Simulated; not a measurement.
A series of calculations on CH2O2Se

## 1. Relaxation

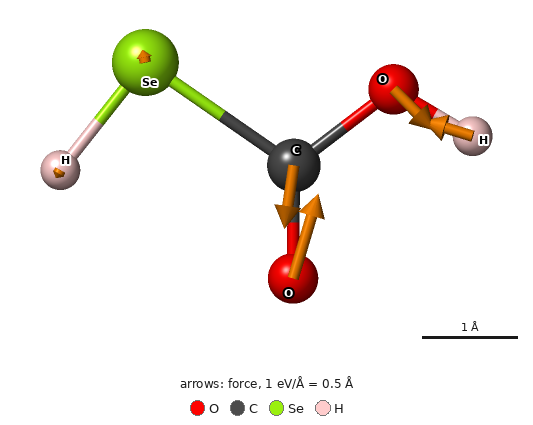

Starting geometry of CH2O2Se with the computed forces as orange arrows. The picture is a ball-and-stick view, seen face on.

The run was meant to prepare an end point of a later path (torsion) calculation, from a guessed geometry; whether the relaxed structure still is that end point isn't judged here.

Method: RHF/def2-SVP. (no spin polarisation; force threshold 0.015 eV/Å; at most 40 steps)

Q: Is this structure relaxed? If not, where do the atoms go?

A: It isn't relaxed: the largest force vector, on an O atom, is 1.87 eV/Å. The final displacements follow the starting forces only in part (cosine between the two patterns 0.39). Over 6 geometry steps the energy falls by 5.02 kJ/mol. Largest force component: 1.3 eV/Å at the start, 0.0067 eV/Å at the end. The atom that moves furthest after the best rigid fit is an H atom (0.067 Å). Largest moves by element: H 0.067 Å, O 0.055 Å, C 0.022 Å, Se 0.019 Å. Near-neighbour distances that change, for instance: H–O 0.971 → 0.952 Å, C–O 1.190 → 1.174 Å, H–Se 1.444 → 1.452 Å, C–Se 1.909 → 1.916 Å. Bond angles that change, for instance: C–O–H 112.2° → 108.8°, O–C–O 127.6° → 124.6°.

## 2. Relaxation

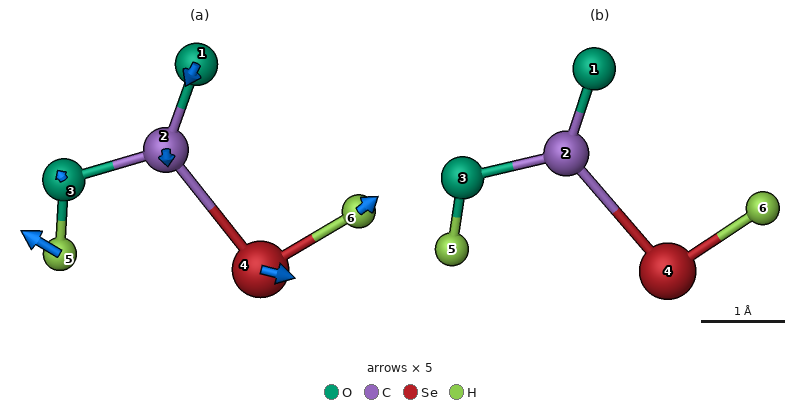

The structure of CH2O2Se before (left) and after (right) a relaxation, at one scale. The blue arrows give the displacements, 5 times their true length.

Style: ball-and-stick. Shown from a free direction.

The run was meant to prepare an end point of a later path (torsion) calculation, from a guessed geometry; whether the relaxed structure still is that end point isn't judged here.

These are results of RHF/def2-SVP, not measurements. Settings: no spin polarisation; force threshold 0.015 eV/Å; at most 40 steps.

What changed between the two?

Answer. H5 moves most after the best rigid fit: 0.11 Å. Largest moves by element: H 0.11 Å, Se 0.09 Å, O 0.07 Å, C 0.05 Å. Among the contacts that change: C2–Se4 1.909 → 1.940 Å, O3–H5 0.971 → 0.946 Å, O1–C2 1.190 → 1.167 Å, Se4–H6 1.444 → 1.449 Å. Bond angles that change, for instance: O3–C2–Se4 108.1° → 113.8°, O1–C2–O3 127.6° → 123.0°. The energy falls by 13.8 kJ/mol in 5 accepted moves (6 points after the start). Largest force component: 1.9 eV/Å at the start, 0.0045 eV/Å at the end. The line search rejected the trial step at point 4 of the run, counted from 0. The run took 13 s on 1 thread of Arm Neoverse V1 (shared host), peak memory 0.16 GiB.

## 3. Path

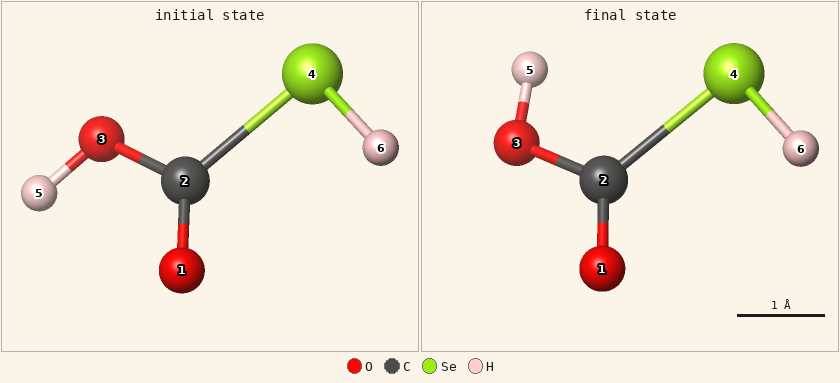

The two relaxed end points of a path for CH₂O₂Se. A ball-and-stick model, seen from a free direction.

Computed with an electronic-structure code, RHF/def2-SVP.

Run with 9 movable images; climbing image; force threshold 0.03 eV/Å; iteration limit 60.

Start:
```xyz
6

O    -0.3433   -0.7090    1.0694
C     0.1034   -0.1540    0.1361
O     1.3295   -0.3209   -0.3191
Se   -0.8255    1.1213   -0.9513
H     1.7776   -0.9562    0.2304
H    -2.0418    1.0188   -0.1655
```

End:
```xyz
6

O    -0.6035   -0.7349    1.2430
C     0.0552   -0.3225    0.3725
O     1.3038   -0.7043    0.1727
Se   -0.5797    0.9847   -0.9133
H     1.7171   -0.2887   -0.5696
H    -1.8928    1.0656   -0.3054
```

### Predict the minimum-energy path and its barrier.

Forward barrier 46.6 kJ/mol, backward barrier 21.0 kJ/mol, with image 6 at the top; the reaction energy is +25.6 kJ/mol. The motion is a rotation about the C2–O3 bond by about 180°. No bond forms or breaks between the ends. Among the angles between lasting bonds that change up to the highest image: C2–O3–H5 108.8° → 111.5°. The band converged in 16 iterations. The largest component of the band force went from 22 to 0.022 eV/Å. The climbing image converged on the top of the path. Its vibrational analysis gives one imaginary mode (510i cm⁻¹), as a transition state must have.

Energies of the converged images:

| image | path (Å) | E (kJ/mol) |
| --- | --- | --- |
| 0 | 0.00 | 0.0 |
| 1 | 0.19 | 2.2 |
| 2 | 0.37 | 10.4 |
| 3 | 0.56 | 22.4 |
| 4 | 0.74 | 34.7 |
| 5 | 0.93 | 43.5 |
| 6 | 1.12 | 46.6 |
| 7 | 1.35 | 42.4 |
| 8 | 1.58 | 33.4 |
| 9 | 1.81 | 26.8 |
| 10 | 2.04 | 25.6 |

The geometry at the top of the path:

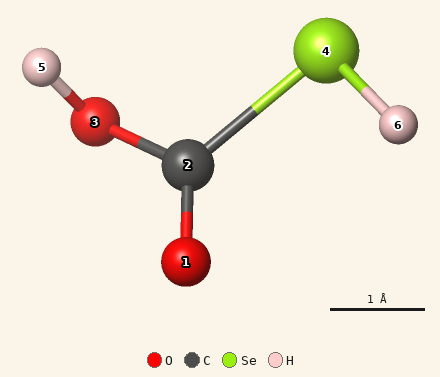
